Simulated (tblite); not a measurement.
Nudged elastic band, with input and output: CH4O2Si

The run: nudged elastic band of CH4O2Si. Method and program: GFN2-xTB climbing-image nudged elastic band, gas phase (tblite 0.8.0).

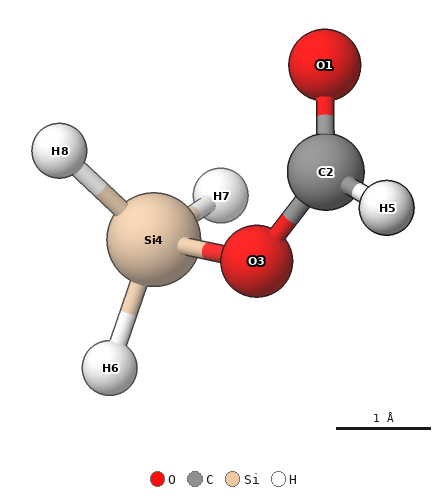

*The input geometry (ball-and-stick view, seen at a tilt; atoms are numbered from 1 in the order of the input).*

### Input
```
{"job": {"xc": "GFN2-xTB", "basis": "xTB", "kind": "neb"}, "charge": 0, "multiplicity": 1}
O      1.472899     1.158921     0.510929
C      1.478945     0.048982     0.071655
O      0.418524    -0.647548    -0.249150
Si    -1.147630    -0.080114    -0.091153
H      2.402797    -0.527329    -0.117546
H     -1.832691    -1.262699    -0.590331
H     -1.302536     1.100872    -0.931217
H     -1.399024     0.209707     1.315147
```

The first line tells a small driver script what to run in tblite; the rest is the geometry in Å.

Machine: 1 CPU thread, shared host.

Command:
```bash
OMP_NUM_THREADS=1 python <driver script> task.json out
```

### Output
```
image   E - E0 / eV
  0       0.0000
  1       0.1104
  2       0.6647
  3       0.3540
  4       0.0294
  5       0.0165
  6       0.0000
```

### Summary

- outcome: converged
- forward barrier: 0.665 eV
- wall time: 1.2 s
- peak memory: 0.19 GiB

Hardware used: one thread of Arm Neoverse V1. The machine was shared with other jobs.
